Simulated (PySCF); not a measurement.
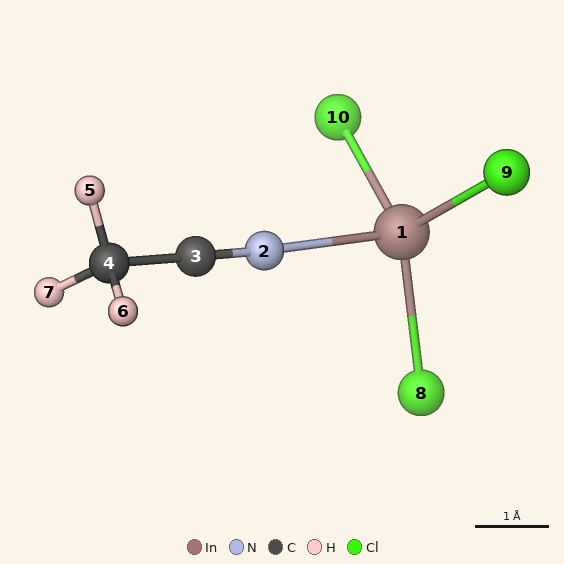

Orthographic view. Atoms fade into the background with distance from the viewer. The computed structure is the end point of a PBE0-D3(BJ)/def2-SVP optimisation. No frequency run is at hand to confirm it as a minimum.

Write the connection table.

In1: N2, Cl8, Cl9, Cl10
N2: In1, C3
C3: N2, C4
C4: C3, H5, H6, H7
H5: C4
H6: C4
H7: C4
Cl8: In1
Cl9: In1
Cl10: In1

The PBE0-D3(BJ)/def2-SVP geometry optimisation behind this (10 atoms in its input) took 2.3 min of wall time on one thread of Arm Neoverse V1, with a peak memory of 0.53 GiB. The host was shared with other jobs, which can slow a run.
